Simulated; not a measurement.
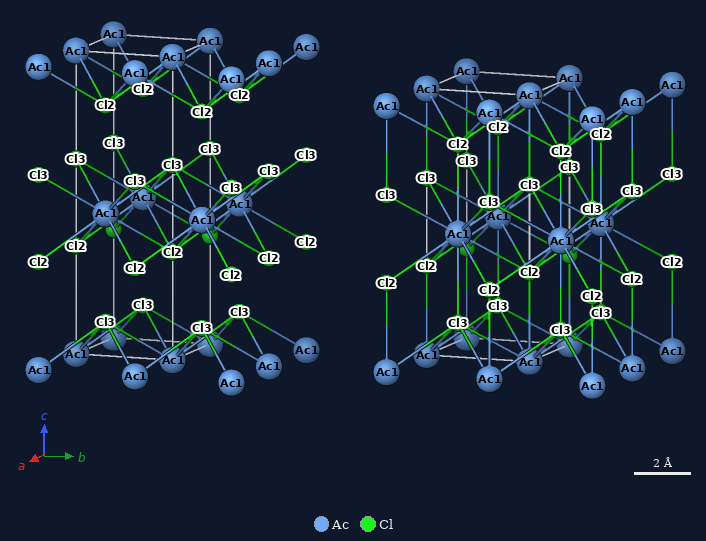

Two geometries of crystalline AcCl$_{2}$ (built on the MoSi2 type) (coarse preliminary run), drawn at one scale. One is the start of a relaxation, the other its converged end. Style: ball-and-stick. Shown: the conventional cell (2 times the calculation's cell), repeated 2 × 2 × 1 with one cell outlined, slightly off an axis. Lengths and directions refer to the drawn axes.

Method: DFT PBEsol, scalar-relativistic, plane waves, PAW. Set-up: plane-wave cutoff 600 eV; k-point mesh 6 × 6 × 6; occupations gaussian; smearing width 0.05 eV; no spin polarisation; cell relaxed at fixed volume; force threshold 0.04 eV/Å; at most 40 steps.

> Which of the two is the end point?

The left one is the relaxed one. The energy falls by 38.8 meV per atom in 6 accepted moves (7 points after the start). The largest force component goes from 0.52 to 0.0084 eV/Å. The pressure goes from −3.97 to −0.21 GPa. At 1 point the geometry stayed and the basis and grid were re-selected for the new cell (energy shift of 0.1 meV per atom at most each time). The largest moves relative to the cell, 0.24 Å, are those of Cl2 and Cl3. Cl2 goes along +c. Ac stays in place. The drawn cell changes at constant volume: a = b 3.980 → 3.730 Å (−6.3 %), c 9.741 → 11.090 Å (+13.9 %). Some distances before and after: Ac1–Cl2 3.266 → 3.955 Å, Ac1–Cl2 (another image) 3.239 → 3.079 Å. Among the angles between lasting bonds that change: Ac1–Cl2–Ac1 120.6° → 117.8°. The space group stays I4/mmm (No. 139).

Limits of the set-up: an odd number of electrons was run without spin polarisation, which fails if the electron would localise.

The PBEsol fixed-volume relaxation behind this (3 atoms in its input) took 42 s of wall time on 4 threads (processor not recorded). The program was a development build.
